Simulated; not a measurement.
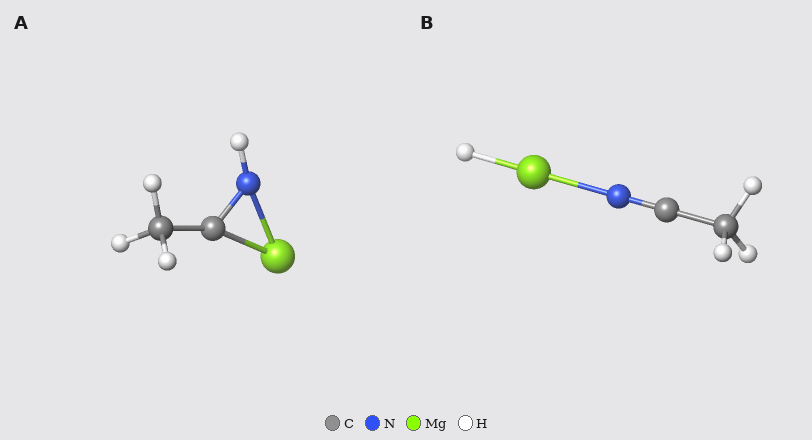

2 stationary structures of one formula. The species has charge +1 and is a spin singlet. Geometries: PBE-D4/def2-SVP. Electronic energies: PBE-D4/def2-SVP, without zero-point energy. No frequency run is at hand to confirm each as a minimum. Each is one conformer, not always the lowest.

### Which is lowest in energy, and by how much?

B is lowest; A lies 124.0 kJ/mol above it (Cs).

Run times: of two timed runs behind this (inputs of 8 atoms), the shorter took 13 s of wall time and the longer 22 s, on 2 threads of Arm Neoverse V1. The hosts were shared, so the times are rough. The program was a development build.
